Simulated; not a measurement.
# From PBE to G0W0: PtS2/PtS2 (1T bilayer)

Aim: the quasiparticle gap of PtS2/PtS2 (1T bilayer), starting from PBE.

Calculated with an electronic-structure code; PBE, then G0W0 on it, plane waves, PAW.

### Step 1. The structure

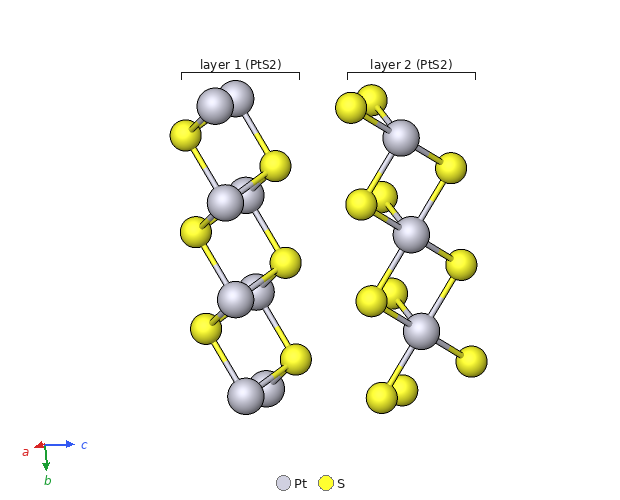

Start, viewed from the side, with the c axis across the page; platinum light grey, sulfur yellow. 1×3×1 cells are drawn. Bonds to atoms that aren't drawn are left out. Some periodic images of atoms are drawn too.

The cell holds 6 atoms: 2 Pt and 4 S. Cell: a = 3.570 Å, b = 3.570 Å, c = 43.100 Å, α = 90.0°, β = 90.0°, γ = 120.0°. Regions: layer 1 (PtS2), 3 atoms (1 Pt and 2 S); layer 2 (PtS2), 3 atoms (1 Pt and 2 S). Vacuum lies along c.

The start is a generated structure, not a measured one. At the settings of the band run the largest force is still 0.10 eV/Å. Spin-orbit coupling is left out unless a step names it. The Coulomb interaction is cut off across the vacuum.

### Step 2. Relaxation

Gaps follow bond lengths, so the structure is brought to rest first.

This step: DFT, PBE-D3(BJ), plane waves, PAW; PAW set soft_1.

File input.yaml:

```yaml
crystal:
  lattice:
    - [3.57, 0.0, 0.0]
    - [-1.785, 3.0917106915, 0.0]
    - [0.0, 0.0, 43.1]
  atoms:
    - { symbol: Pt, position: [0.0, 0.0, 0.4364269142] }
    - { symbol: S, position: [0.3333333333, 0.6666666667, 0.4651972158] }
    - { symbol: S, position: [0.6666666667, 0.3333333333, 0.4076566125] }
    - { symbol: Pt, position: [0.6666666667, 0.3333333333, 0.5635730858] }
    - { symbol: S, position: [0.3333333333, 0.6666666667, 0.5923433875] }
    - { symbol: S, position: [0.0, 0.0, 0.5348027842] }
  periodic: [true, true, false]
kpoints:
  mp_grid: { grid: [9, 9, 1] }
hamiltonian:
  xc: pbe
  dispersion: d3bj
  pseudopotentials: { kind: paw, paw: { folder: soft_1 } }
scf:
  occupations: { method: fermi_dirac, width: 0.02 }
relax:
  f_tol: 0.01
  max_steps: 100
  cell: {}
```

On the command line:

```console
$ dft run input.yaml --threads 4 --pin off --max-ram 17510MiB --backend cpu --events-out ev --progress --plain --runs-dir out
```

Numbers of over 12 decimals in the logs are rounded to 6 here.

Output:

```text
Engine: dft, aarch64-unknown-linux-gnu
Pseudopotentials: kind: paw
Pseudopotential: Pt, paw, valence charge 18, recommended cutoff 420 eV (normal), soft_1/Pt.paw
Pseudopotential: S, paw, valence charge 6, recommended cutoff 420 eV (normal), soft_1/S.paw
Functional definition: PBE
  parameter kappa = 0.804
  parameter beta = 0.066725
  exchange = pbe_x(kappa = kappa, mu = beta*pi^2/3)
  correlation = pbe_c(beta = beta)
Crystal: 6 atoms, lattice volume = 475.712 Å³
Basis set: ecut = 420 eV, 9151 PW (Γ), exchange–correlation on 48×48×600 points (8 copies of the dense FFT grid, shifted against one another)
Bands: 36, of which v1, the nominal top of the filled ones, is band 30 counted from 1 (29 counted from 0)
Symmetry: 6 space group operations
Space group: P3m1 (ITA 156), of the structure as read, at distance tolerance 7.8e-5 Å
k-points: 12 of 81 (time reversal used)
Non-local potential: Pt, projectors of the file, l = 0: 3, l = 1: 2, l = 2: 2, l = 3: 1
Non-local potential: S, projectors of the file, l = 0: 2, l = 1: 2, l = 2: 1
PAW form: soft (Blöchl's): semilocal exchange-correlation on the pseudo side does not see the compensation charge
PAW one-centre angular grid: Pt, 590 points (default); XC on 64 Gauss nodes
PAW one-centre angular grid: S, 110 points (default); XC on 64 Gauss nodes
Initial density: superposition of atomic densities (neutral atoms: chi_scale 0, normalization atom)
Initial wavefunctions: pseudopotential atomic-orbital guess
Functional: x = pbe(κ = 0.804, μ = 0.219515), c = pbe(β = 0.066725)
SCF iter   1: F=—  HF=-28664.462460 eV  |F-HF|=—  |Δ(HF+E_count)|=         —  Δρ=4.93e-2  dr2=1.42e1  ethr=3.10e-3  ⟨swp⟩=18.3  Hψ=3567  notcnv=0
preconditioner: auto → Resta (q_TF=auto, 1.932 Å⁻¹)  ε∞=2.8  [insulator: Δε(μ)=1.500 eV  Ē_g=8.398 eV  σ=0.020 eV  W_gap=1.00  n_scr=26 (ndim 8)  ℏωp=11.3 eV  f_vac=0.730  D(μ)=0.00/eV (n_scr^D=0)  ε∞_Penn≈2.8  vacuum switching on, ρ_ref=5.1e-3 e/Å³]
SCF iter   2: F=—  HF=-28662.947256 eV  |F-HF|=—  |Δ(HF+E_count)|=    1.52e0  Δρ=2.70e-2  dr2=5.98e0  ethr=3.10e-3  ⟨swp⟩=4.7  Hψ=1434  notcnv=0  defer=24
SCF iter   3: F=—  HF=-28661.813932 eV  |F-HF|=—  |Δ(HF+E_count)|=    1.13e0  Δρ=1.04e-2  dr2=1.79e-1  ethr=3.10e-3  ⟨swp⟩=4.0  Hψ=1099  notcnv=0  defer=23
SCF iter   4: F=—  HF=-28661.820169 eV  |F-HF|=—  |Δ(HF+E_count)|=   6.24e-3  Δρ=2.23e-3  dr2=1.21e-1  ethr=2.98e-4  ⟨swp⟩=3.5  Hψ=1051  notcnv=0  defer=24
SCF iter   5: F=—  HF=-28661.809534 eV  |F-HF|=—  |Δ(HF+E_count)|=   1.06e-2  Δρ=1.21e-3  dr2=1.28e-2  ethr=2.01e-4  ⟨swp⟩=3.3  Hψ=715  notcnv=0  defer=24
SCF iter   6: F=—  HF=-28661.808656 eV  |F-HF|=—  |Δ(HF+E_count)|=   8.78e-4  Δρ=3.77e-4  dr2=1.68e-3  ethr=2.13e-5  ⟨swp⟩=3.8  Hψ=1057  notcnv=0  defer=24
SCF iter   7: F=—  HF=-28661.808702 eV  |F-HF|=—  |Δ(HF+E_count)|=   4.65e-5  Δρ=2.01e-4  dr2=1.10e-3  ethr=2.80e-6  ⟨swp⟩=3.3  Hψ=847  notcnv=0  defer=24
SCF iter   8: F=—  HF=-28661.808638 eV  |F-HF|=—  |Δ(HF+E_count)|=   6.44e-5  Δρ=6.50e-5  dr2=7.54e-5  ethr=1.83e-6  ⟨swp⟩=2.3  Hψ=528  notcnv=0  defer=24
SCF iter   9: F=—  HF=-28661.808500 eV  |F-HF|=—  |Δ(HF+E_count)|=   1.38e-4  Δρ=4.10e-5  dr2=1.35e-5  ethr=1.26e-7  ⟨swp⟩=3.2  Hψ=808  notcnv=0  defer=24
SCF iter  10: F=—  HF=-28661.808503 eV  |F-HF|=—  |Δ(HF+E_count)|=   2.85e-6  Δρ=1.61e-5  dr2=1.45e-6  ethr=2.24e-8  ⟨swp⟩=3.1  Hψ=780  notcnv=0  defer=24
SCF iter  11: F=—  HF=-28661.808504 eV  |F-HF|=—  |Δ(HF+E_count)|=   1.17e-6  Δρ=4.60e-6  dr2=1.46e-7  ethr=2.42e-9  ⟨swp⟩=3.2  Hψ=905  notcnv=0  defer=24
SCF iter  12: F=-28661.808504 eV  HF=-28661.808504 eV  |F-HF|=5.34e-9  |Δ(HF+E_count)|=   1.22e-7  Δρ=1.33e-6  dr2=2.00e-8  ethr=1.67e-10  ⟨swp⟩=7.1  Hψ=2102  notcnv=0
SCF 1 converged in 12 iterations: F = -28661.808504 eV  dr2 = 2.00e-8
  greatest PAW one-centre occupation: 1.000 electrons in one spin orbital (limit 2), on the Pt atom at site 3 (counted from 0), in its partial waves of l = 0
relax step   1: F+E_penalty+E_count = -28661.80850392 eV  Δ(F+E_penalty+E_count) = +0.000e0 eV  max|allowed force component| = 1.742e-1 eV/Å  Δτ_max = 0.0000 Å  P = -2.860 N/m  Ω = 475.712 Å³  fix = [c, alpha, beta]  reactions: c +0.000 N/m  (12 SCF iters, dr2 threshold 1.00e-7 eV, accepted)
[...]
relax step   2: F+E_penalty+E_count = -28661.84562952 eV  Δ(F+E_penalty+E_count) = -3.713e-2 eV  max|allowed force component| = 1.225e-1 eV/Å  Δτ_max = 0.1921 Å  P = +0.446 N/m  Ω = 467.354 Å³  energy of the carried Pulay correction = +5.317e-4 eV  fix = [c, alpha, beta]  reactions: c +0.000 N/m  (11 SCF iters, dr2 threshold 6.00e-7 eV, accepted)
[...]
relax step   3: F+E_penalty+E_count = -28661.84768743 eV  Δ(F+E_penalty+E_count) = -2.058e-3 eV  max|allowed force component| = 2.730e-2 eV/Å  Δτ_max = 0.0455 Å  P = -0.014 N/m  Ω = 469.640 Å³  energy of the carried Pulay correction = +3.854e-4 eV  fix = [c, alpha, beta]  reactions: c -0.000 N/m  (8 SCF iters, dr2 threshold 6.00e-7 eV, accepted)
[...]
relax step   4: F+E_penalty+E_count = -28661.84805154 eV  Δ(F+E_penalty+E_count) = -3.641e-4 eV  max|allowed force component| = 1.817e-2 eV/Å  Δτ_max = 0.0142 Å  P = +0.036 N/m  Ω = 469.610 Å³  energy of the carried Pulay correction = +3.873e-4 eV  fix = [c, alpha, beta]  reactions: c +0.000 N/m  (9 SCF iters, dr2 threshold 4.66e-8 eV, accepted)
[...]
relax step   5: F+E_penalty+E_count = -28661.84804779 eV  Δ(F+E_penalty+E_count) = +3.747e-6 eV  max|allowed force component| = 2.651e-2 eV/Å  Δτ_max = 0.0078 Å  P = +0.100 N/m  Ω = 469.834 Å³  energy of the carried Pulay correction = +3.730e-4 eV  fix = [c, alpha, beta]  reactions: c +0.000 N/m  (9 SCF iters, dr2 threshold 2.06e-8 eV, accepted)
[...]
relax step   6: F+E_penalty+E_count = -28661.84808934 eV  Δ(F+E_penalty+E_count) = -4.155e-5 eV  max|allowed force component| = 4.278e-4 eV/Å  Δτ_max = 0.0012 Å  P = +0.002 N/m  Ω = 469.922 Å³  energy of the carried Pulay correction = +3.674e-4 eV  fix = [c, alpha, beta]  reactions: c +0.000 N/m  (7 SCF iters, dr2 threshold 4.39e-8 eV, accepted)
[...]
relax step   7: F+E_penalty+E_count = -28661.84772317 eV  Δ(F+E_penalty+E_count) = +3.662e-4 eV  max|allowed force component| = 4.216e-4 eV/Å  Δτ_max = 0.0000 Å  P = +0.004 N/m  Ω = 469.922 Å³  fix = [c, alpha, beta]  reactions: c +0.000 N/m  stress off target by 3.73e-3 N/m on what of the cell is left free  SCF on the basis re-selected at this cell (its energy is not comparable with the rows above)  (8 SCF iters)
basis re-selected at this cell: Δ(F+E_penalty+E_count) = +3.662e-4 eV, ΔP = +0.002 N/m vs the last step (what re-selecting the basis moved, of the pressure what is left beyond the Pulay correction that the steps carried, after the strain that the cell walked since its last selection, with what the two solves' SCF thresholds leave and, on support functions, any second-order correction that the steps lacked; it is no m [...]
SCF converged after 8 iterations
Free energy (F): -28661.847723 eV
Harris-Foulkes:  -28661.847723 eV  (|F-HF|=9.46e-11)
Internal energy: -28661.847723 eV  (E = F + TS)
E sigma→0 (E₀):  -28661.847723 eV
Fermi energy:    -5.213165 eV
--- Per-component energies (eV) ---
  E_band       = -1617.538051
  E_kinetic    = 1611.618349
  E_local      = -234110.480899  (includes V_loc(G=0)·N_el)
  E_nonlocal   = 543.834193
  E_hartree    = 115941.220151
  E_xc         = -819.077639
  E_vxc        = -872.074310  (∫ρ·V_xc dr)
  E_paw        = -21400.839574  (= ΣΔE_a)
  E_vpaw       = -672.878270  (= ΣTr[D̂ρ^β])
  E_aug_tail   = 0.002221  (compensation charges beyond the density's cutoff)
  E_ewald      = 109573.921423
  E_disp       = -2.045948  (pairwise vdW)
  E_smearing   = -0.000000  (= −TS)
  E_closure    = -0.000000  (closes the sum)
  Σ components = -28661.847723   (vs F -28661.847723, Δ=0.00e0)
--- Forces (eV/Å), atoms counted from 1 ---
  atom   1  Pt    -0.00000000     0.00000000    -0.00026763
  atom   2  S      0.00000000     0.00000000     0.00023650
  atom   3  S      0.00000000    -0.00000000    -0.00006935
  atom   4  Pt    -0.00000000     0.00000000     0.00042144
  atom   5  S      0.00000000    -0.00000000    -0.00004450
  atom   6  S      0.00000000     0.00000000    -0.00027770
  max |Σ_I F_I| component: 1.24e-6 eV/Å
--- 2D stress c σ (N/m, compression-positive) ---
        0.003731      -0.000000      -0.000000
        0.000000       0.003731      -0.000000
       -0.000000      -0.000000       0.000000
  P = ½ c Tr σ = 0.0037 N/m
--- Relaxed structure (6 steps of the walk, 6 accepted, 1 SCFs on fresh bases) ---
  F+E_penalty+E_count = -28661.84772317 eV   max|allowed force component| = 4.216e-4 eV/Å   (the final SCF, on the basis selected at the relaxed cell)
  cell:  # Å, volume = 469.9217 Å³
    - [3.548206, -1.6131063935796958e-18, 0]
    - [-1.774103, 3.072836, 0]
    - [0, 0, 43.1]
  atoms:
    - { symbol: Pt, position: [0, 0, 0.440499] }
    - { symbol: S, position: [0.333333, 0.666667, 0.469063] }
    - { symbol: S, position: [0.666667, 0.333333, 0.411719] }
    - { symbol: Pt, position: [0.666667, 0.333333, 0.559442] }
    - { symbol: S, position: [0.333333, 0.666667, 0.588259] }
    - { symbol: S, position: [0, 0, 0.531018] }
```

Run time: 30 s. Hardware: 4 threads of Arm Neoverse V2, shared host; peak memory 0.81 GiB.

Relaxation path:

| step | energy less that of the first step (eV) | largest force component (eV/Å) | volume (Å³) |
| --- | --- | --- | --- |
| 1 | 0.0000 | 0.1742 | 475.71 |
| 2 | -0.0371 | 0.1225 | 467.35 |
| 3 | -0.0392 | 0.0273 | 469.64 |
| 4 | -0.0395 | 0.0182 | 469.61 |
| 5 | -0.0395 | 0.0265 | 469.83 |
| 6 | -0.0396 | 0.0004 | 469.92 |
| 7* | -0.0392 | 0.0004 | 469.92 |

Relaxation steps marked * repeat the geometry before them on a plane-wave basis chosen anew for their cell, so energy and pressure can jump there.

The run keeps the 6 symmetry operations that it works with, so distortions that break them were not tested.

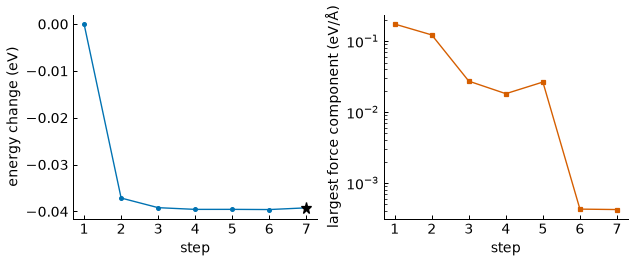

Energy and largest force along the relaxation. Stars mark steps on a basis chosen anew.

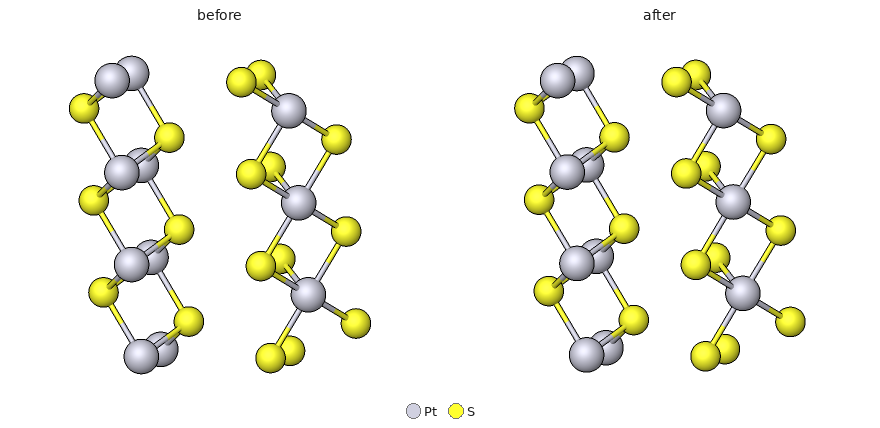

The structure before and after the relaxation, drawn at the same scale. Bonds to atoms that aren't drawn are left out.

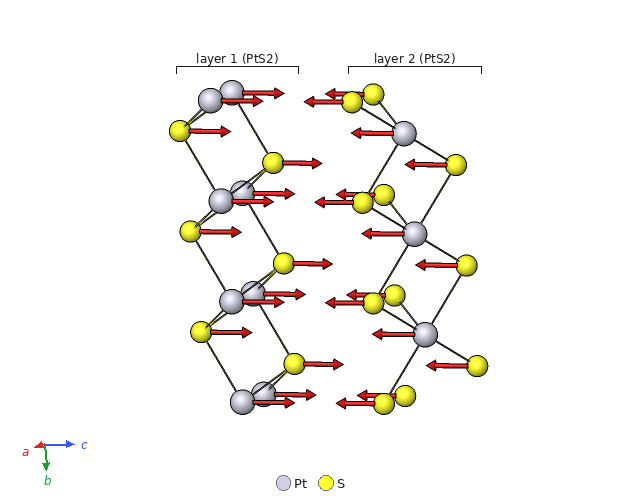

Displacements in the relaxation, exaggerated, measured against the changing cell; the longest in the cell stands for 0.18 Å. Bonds to atoms that aren't drawn are left out. 1×3×1 cells are drawn. Some periodic images of atoms are drawn too.

| cell as run | before | after | change |
| --- | --- | --- | --- |
| a (Å) | 3.570 | 3.548 | -0.6 % |
| b (Å) | 3.570 | 3.548 | -0.6 % |

The atoms that moved most (Å, along periodic axes as changes of fractional coordinates times the final cell, across vacuum about the mean position):

| atom | dx | dy | dz | length |
| --- | --- | --- | --- | --- |
| Pt4 | 0.000 | 0.000 | -0.178 | 0.178 |
| S5 | 0.000 | 0.000 | -0.176 | 0.176 |
| Pt1 | 0.000 | 0.000 | 0.176 | 0.176 |
| S3 | 0.000 | 0.000 | 0.175 | 0.175 |
| S2 | 0.000 | 0.000 | 0.167 | 0.167 |
| S6 | 0.000 | 0.000 | -0.163 | 0.163 |

Final coordinates:

```xyz
6
Lattice="3.5482 0.0000 0.0000 -1.7741 3.0728 0.0000 0.0000 0.0000 43.1000" Properties=species:S:1:pos:R:3
Pt    0.0000    0.0000   18.9855
S     0.0000    2.0486   20.2166
S     1.7741    1.0243   17.7451
Pt    1.7741    1.0243   24.1119
S     0.0000    2.0486   25.3540
S     0.0000    0.0000   22.8869
```

### Step 3. Bands along the symmetry lines

The cheap functional maps the bands first; the places of the edges decide which points the dearer methods must see.

This step: DFT, PBE, plane waves, PAW; PAW set soft_1.

The cell differs from the one that the last finished run ended in (c 43.100 → 38.400 Å).

File input.yaml:

```yaml
crystal:
  lattice:
    - [3.5482056439, 0.0, 0.0]
    - [-1.774102822, 3.0728362255, 0.0]
    - [0.0, 0.0, 38.4]
  atoms:
    - { symbol: Pt, position: [0.0, 0.0, 0.4332289893] }
    - { symbol: S, position: [0.3333333333, 0.6666666667, 0.4652881175] }
    - { symbol: S, position: [0.6666666667, 0.3333333333, 0.400925921] }
    - { symbol: Pt, position: [0.6666666667, 0.3333333333, 0.5667291691] }
    - { symbol: S, position: [0.3333333333, 0.6666666667, 0.599074079] }
    - { symbol: S, position: [0.0, 0.0, 0.5348263954] }
  periodic: [true, true, false]
kpoints:
  mp_grid: { grid: [6, 6, 1] }
  band_path:
    path:
      - [0, 0, 0]
      - [0.5, 0, 0]
      - [0.3333333333333, 0.3333333333333, 0]
      - [0, 0, 0]
    npoints: 10
hamiltonian:
  xc: pbe
  pseudopotentials: { kind: paw, paw: { folder: soft_1 } }
scf:
  occupations: { method: fermi_dirac, width: 0.02 }
  n_extra_bands: 6
output:
  eigenvalues: true
  forces: true
  stress: true
  write_density: true
  write_potential: true
  elf: true
  volumetric_format: npy
```

Output:

```text
[...]
Crystal: 6 atoms, lattice volume = 418.677 Å³
Basis set: ecut = 420 eV, 8067 PW (Γ), exchange–correlation on 48×48×540 points (8 copies of the dense FFT grid, shifted against one another)
Bands: 36, of which v1, the nominal top of the filled ones, is band 30 counted from 1 (29 counted from 0)
Symmetry: 6 space group operations
[...]
k-points: 7 of 36 (time reversal used)
[...]
SCF iter   1: F=—  HF=-28662.434955 eV  |F-HF|=—  |Δ(HF+E_count)|=         —  Δρ=5.23e-2  dr2=1.40e1  ethr=3.10e-3  ⟨swp⟩=18.4  Hψ=2101  notcnv=0
[...]
SCF iter  12: F=-28659.801078 eV  HF=-28659.801078 eV  |F-HF|=2.60e-8  |Δ(HF+E_count)|=   2.78e-7  Δρ=1.37e-6  dr2=9.78e-9  ethr=1.67e-10  ⟨swp⟩=30.3  Hψ=3082  notcnv=0
SCF 1 converged in 12 iterations: F = -28659.801078 eV  dr2 = 9.78e-9
[...]
NSCF: frozen V_eff on 31 k-points
SCF converged after 12 iterations
Free energy (F): -28659.801078 eV
[...]
Internal energy: -28659.801078 eV  (E = F + TS)
E sigma→0 (E₀):  -28659.801078 eV
Fermi energy:    -5.137719 eV
[...]
--- Forces (eV/Å), atoms counted from 1 ---
  atom   1  Pt     0.00000000     0.00000000    -0.09653958
  atom   2  S     -0.00000000     0.00000000    -0.05088202
  atom   3  S      0.00000000     0.00000000    -0.09638810
  atom   4  Pt    -0.00000000    -0.00000000     0.10352184
  atom   5  S     -0.00000000    -0.00000000     0.09458995
  atom   6  S     -0.00000000    -0.00000000     0.04569516
  max |Σ_I F_I| component: 2.75e-6 eV/Å
--- 2D stress c σ (N/m, compression-positive) ---
        3.147598      -0.000000       0.000000
       -0.000000       3.147598       0.000000
        0.000000       0.000000       0.000000
  P = ½ c Tr σ = 3.1476 N/m
--- Band table (eV; the first three rows and the last of 7) ---
  k-point 0: bands = [... 26 lower, -6.7406, -6.5629, -6.5629, -6.1023, -3.2641, -3.2641, -3.0308, -3.0308, ... 2 higher]
  k-point 1: bands = [... 26 lower, -6.5917, -6.4866, -6.4267, -5.8025, -4.3265, -4.1124, -3.6299, -3.3362, ... 2 higher]
  k-point 2: bands = [... 26 lower, -7.3162, -7.1248, -6.9986, -6.5924, -4.4031, -3.7953, -3.7032, -3.3435, ... 2 higher]
  k-point 6: bands = [... 26 lower, -7.2650, -7.1302, -6.9684, -6.9553, -4.4823, -4.2774, -4.1624, -3.7953, ... 2 higher]
```

Wall time 8.1 s (4 threads); peak memory 0.79 GiB.

In the SCF lines HF is the Harris–Foulkes energy and dr2 the Hartree energy of the density residual, in eV; the loop may stop once dr2 is under the threshold and the program's other checks hold. Hψ counts applications of the Hamiltonian.

Numbers from this step:

- filled bands: 30
- gap: 1.036 eV
- valence top at: k = (0.067, 0.067, 0.000)
- conduction bottom at: k = (0.250, 0.000, 0.000)
- least direct gap: 1.395 eV
- cell height: 38.4 Å
- thickness between outer atoms: 7.609 Å
- ionisation potential (top face): 5.812 eV
- electron affinity (top face): 4.776 eV

The gap is indirect, with the least direct gap 0.36 eV higher.

Electronic bands along the path, in eV, zero at the top of the highest nominally filled band:

| point | band 27 | band 28 | band 29 | band 30 | band 31 | band 32 | band 33 | band 34 |
| --- | --- | --- | --- | --- | --- | --- | --- | --- |
| Γ | -0.99 | -0.81 | -0.81 | -0.35 | 2.49 | 2.49 | 2.72 | 2.72 |
| M | -2.39 | -2.24 | -2.18 | -1.82 | 2.15 | 2.18 | 2.33 | 2.58 |
| K | -1.51 | -1.38 | -1.22 | -1.20 | 1.27 | 1.48 | 1.59 | 1.96 |
| Γ | -0.99 | -0.81 | -0.81 | -0.35 | 2.49 | 2.49 | 2.72 | 2.72 |

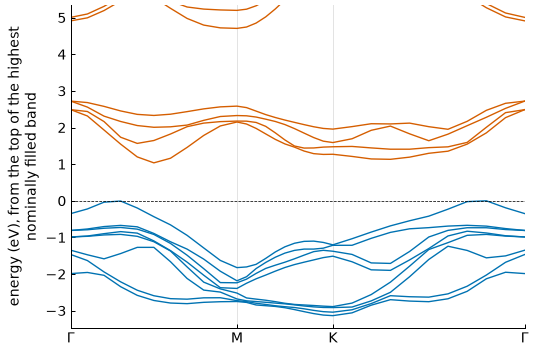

Electronic bands along the path; lines of filled and empty bands in two colours.

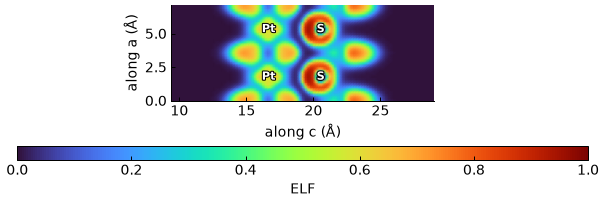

ELF in the ca plane at fractional y = 0.000, with atoms of Pt and S within 0.2 Å of it. It is the smooth field of the valence electrons, not physical close to the nuclei. The map starts off the cell's origin, so that atoms lie inside it. The far vacuum is left out of the map.

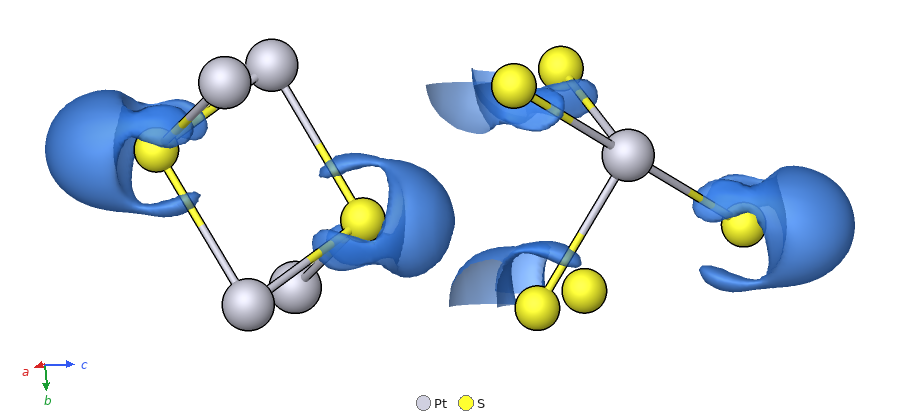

Surface of ELF = 0.85. Bonds to atoms that aren't drawn are left out.

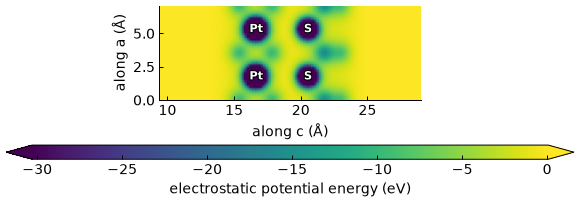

Electrostatic potential energy in the ca plane at fractional y = 0.000, with atoms of Pt and S within 0.2 Å of it. With pseudopotentials it is smooth inside the atoms' cores, unlike the true potential. The map starts off the cell's origin, so that atoms lie inside it. The far vacuum is left out of the map.

(Continued in part 2 of 2.)

[Paths, hosts, dates, memory and timing lines, banners, echoed tables and standing remarks are left out of the program output.]

[Logs are printed without paths, hosts, clocks, repeated set-up lines and the standing remarks that a program may print on its own settings, such as how far it seeks lower states.]

[Runs of the session that timed out or met a known fault of the program may be left out.]

[Cells called generated may have been cut or substituted from an entry of the Crystallography Open Database or the Materials Project.]

[Hosts, paths, dates, database ids (printed as entryN), source tags and the programs' standing remarks are cut or masked in the printed files.]
